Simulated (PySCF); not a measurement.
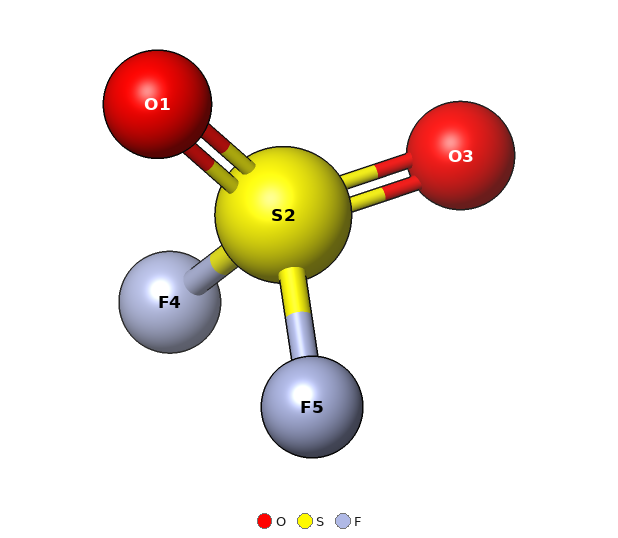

The computed structure is the end point of a PBE0-D3(BJ)/def2-SVP optimisation. No frequency run is at hand to confirm it as a minimum. Method: delta-SCF UKS SCAN, pcX-2 on the ionised atom, pcseg-1 elsewhere, spin-free X2C (PySCF 2.14.0).

Give the core-electron binding energies (to vacuum; p and d levels without spin–orbit splitting) of O1 1s, S2 1s, S2 2p, F4 1s.

```tsv
atom	level	binding energy (eV)
O1	1s	540.5
S2	1s	2487.1
S2	2p	178.4
F4	1s	695.1
```

Timing: the PySCF run behind this (5 atoms in its input) took 11 s on one thread of Arm Neoverse V1, with a peak memory of 0.46 GiB. The host was shared with other jobs, which can slow a run.
